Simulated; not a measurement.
**B₂+ (quartet): inputs that go wrong at distance B1–B2 = 1.479 Å**

3 inputs are run for B₂+ (quartet) as typed; the log has to tell whether the result can be used and what must change.

Computed with an electronic-structure code, Gaussian basis. Level: the settings change from run to run.

29 further runs of the same task are left out: 8 for a known fault of the program, 15 that didn't finish, 6 set aside as unsound or not needed. Runs told in other sessions of the task aren't counted.

**1. The geometry**

The geometry derives from a PBE0/def2-TZVP stationary point (not a proven minimum). One bond is set to the value named and the two fragments are kept rigid.

2 atoms, charge 1, spin multiplicity 4.

Atoms are counted from 1 here; the program's logs count them from 0.

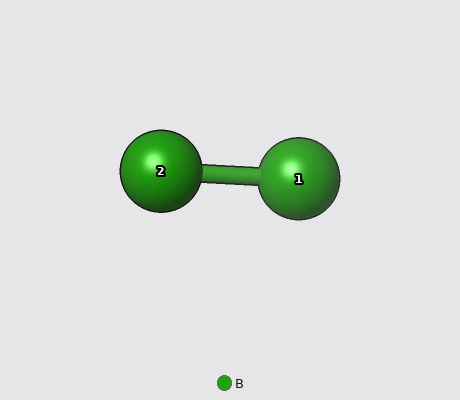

The geometry (boron green); atoms are numbered from 1 in the order of the file.

**2. Input 1**

File in.yaml:

```yaml
crystal:
  periodic: [false, false, false]
  atoms:
    - {symbol: B, position_ang: [0.000000, 0.000000, 0.000000]}
    - {symbol: B, position_ang: [0.000000, 0.000000, 1.479000]}
basis:
  gaussian: {orbitals: "6-31G*"}
total_charge: 1
magnetization: {spin_polarized: false, initial_magnetization: 3}
correlation: {method: fic_mrcisd_q, electrons: outside_noble_gas}
accuracy: high
scf: {lower_state_search: full}
```

Command:

```
$ dft run in.yaml --threads 1 --pin off --events-out ev --progress --plain --max-ram 2393MiB
```

The program printed:

```text
Error: this correlation method needs an active space: name one as the reference
```

It took 0.03 s on 1 thread of Arm Neoverse V1, shared host.

What is wrong: The run was refused. This method needs an active space and has none. To mend it, add an active_space block.

**3. Input 2**

File in.yaml:

```yaml
crystal:
  periodic: [false, false, false]
  atoms:
    - {symbol: B, position_ang: [0.000000, 0.000000, 0.000000]}
    - {symbol: B, position_ang: [0.000000, 0.000000, 1.479000]}
basis:
  gaussian: {orbitals: cc-pVDZ}
total_charge: 1
magnetization: {spin_polarized: false, initial_magnetization: 4}
hamiltonian: {xc: hf}
output: {orbitals: {seedname: orbitals}}
```

Same command.

The program printed:

```text
Error: a molecule whose nuclei and cores have a total charge of 10 cannot have a net charge of 1 together with 4 unpaired electrons
```

Wall time 0.03 s (1 thread of Arm Neoverse V1, shared host).

**Diagnosis.** The run was refused. The number of unpaired electrons doesn't fit the electron count. Cure: make charge and initial_magnetization agree.

**4. Input 3**

File in.yaml:

```yaml
crystal:
  periodic: [false, false, false]
  atoms:
    - {symbol: B, position_ang: [0.000000, 0.000000, 0.000000]}
    - {symbol: B, position_ang: [0.000000, 0.000000, 1.479000]}
basis:
  gaussian: {orbitals: def2-SVP}
total_charge: 1
magnetization: {spin_polarized: false, initial_magnetization: 3}
correlation: {method: mp4, electrons: all}
accuracy: high
```

Launched as before.

The program printed:

```text
Error: YAML parse error: error: line 10 column 23: unknown variant `mp4`, expected one of mp2, rpa, ccsd, ccsd_t, bccd, bccd_t, ccsdt, ccsdt_q, ccsdt_q_b, ccsdtq, fci, sc_nevpt2, fic_nevpt4_sd, fic_mrcisd_q, fic_mrcisd_q_relaxed
  --> <input>:10:23
   |
 8 | total_charge: 1
 9 | magnetization: {spin_polarized: false, initial_magnetization: 3}
10 | correlation: {method: mp4, electrons: all}
   |                       ^ unknown variant `mp4`, expected one of mp2, rpa, ccsd, ccsd_t, bccd, bccd_t, ccsdt, ccsdt_q, ccsdt_q_b, ccsdtq, fci, sc_nevpt2, fic_nevpt4_sd, fic_mrcisd_q, fic_mrcisd_q_relaxed
11 | accuracy: high
   |
```

Wall time 0.03 s (1 thread of Arm Neoverse V1, shared host).

What is wrong: The run was refused. The method's name isn't one that the program knows. Fix: name one from the list in the message.

**5. Summary**

```tsv
input	level	ended	cause	time
1	'fic_mrcisd_q'/6-31G*	refused	this method needs an active space and has none	0.03 s
2	HF (ROHF)/cc-pVDZ	refused	the number of unpaired electrons doesn't fit the electron count	0.03 s
3	'mp4'/def2-SVP	refused	the method's name isn't one that the program knows	0.03 s
```

3 refused.
